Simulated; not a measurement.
# States layer by layer in I/Nb(100)

The density of states of I/Nb(100), projected onto the atoms of each layer (RPBE, 5 × 5 k-points in the plane). Symbols along the top name the layers, the dashed line is the Fermi level. The brightest or darkest 1 % of values share one colour.

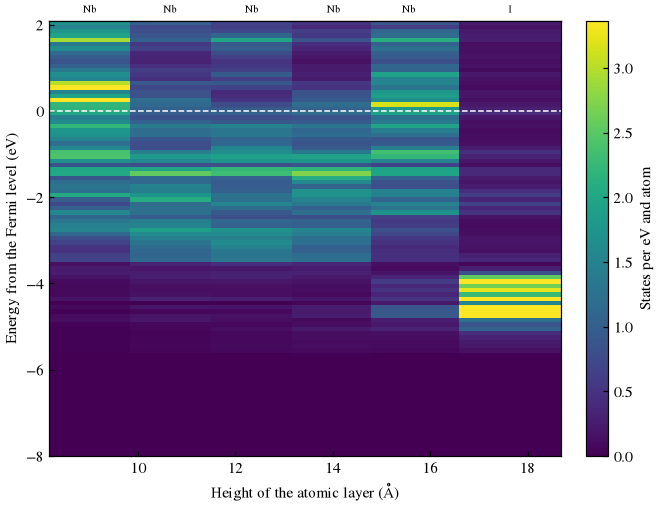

The filled I states in this window gather around −4.4 eV: 80 % of them lie within 0.75 eV of it. Within 1 eV of the Fermi level the Nb layer at 9.0 Å has the most states, 2.00 per eV and atom, and the I layer at 17.6 Å the fewest, 0.19. There is one I atom to 21.8 Å² of surface. I sits on the upper face alone, in hollows; whether it would rather sit elsewhere isn't told here. The lower face is bare. Only some of the empty bands were computed, so the map stops below the last of them and may lack states near its top. Spin–orbit coupling is left out.

Run time: 4.8 min on 4 threads of Arm Neoverse V1, shared host (relaxation of atoms and DOS, RPBE, Nb10I, 22 atoms, k-mesh 5×5×1, cutoff 420 eV).
